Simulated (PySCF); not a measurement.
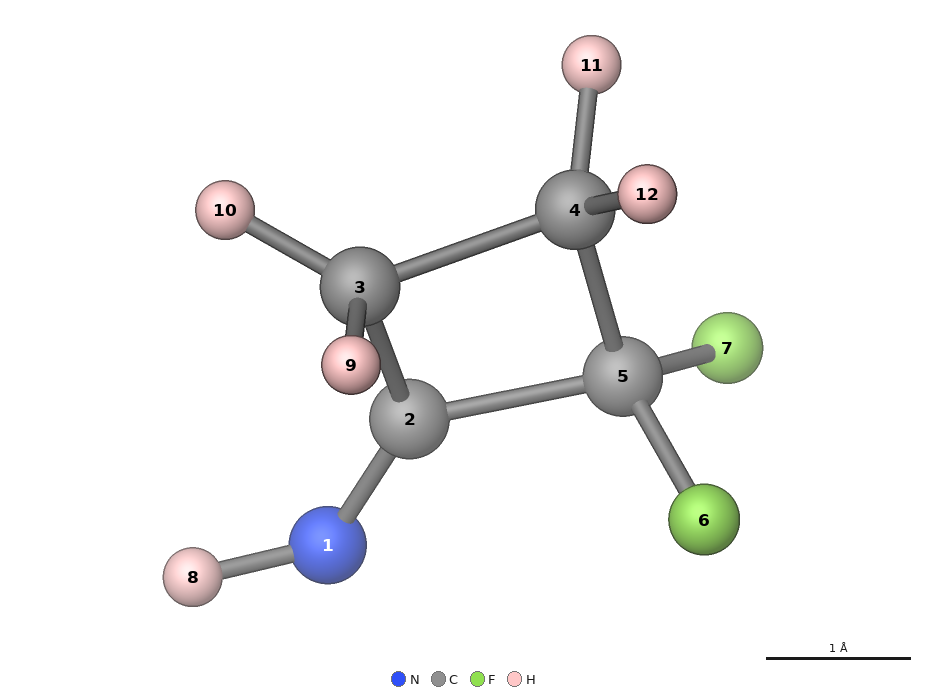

Orthographic view. Distant atoms are faded towards the background colour. Geometry: a frame of a GFN2-xTB molecular-dynamics simulation, not a minimum.

Write a Z-matrix (Å, degrees) in the order of the atom numbers, with these reference atoms: 2 to 1; 3 to 2, 1; 4 to 3, 2, 1; 5 to 4, 3, 2; 6 to 5, 4, 3; 7 to 5, 6, 2; 8 to 1, 2, 3; 9 to 3, 2, 1; 10 to 3, 9, 2; 11 to 4, 5, 7; 12 to 4, 11, 5.

```
N  
C    1   1.207
C    2   1.504   1   135.5
C    3   1.598   2    86.2   1   176.9
C    4   1.506   3    89.6   2   -12.3
F    5   1.337   4   111.4   3   -96.8
F    5   1.308   6   107.2   2  -131.6
H    1   0.991   2   120.3   3     2.7
H    3   1.125   2   112.1   1    70.8
H    3   1.085   9   104.5   2   127.4
H    4   1.093   5   118.1   7    17.8
H    4   1.151  11   101.3   5   134.1
```

The PBE0/pcSseg-1 NMR shielding run behind this (12 atoms in its input) took 11 s on one thread of Intel Xeon Platinum 8581C, with a peak memory of 0.7 GiB. The host was shared with other jobs, which can slow a run.
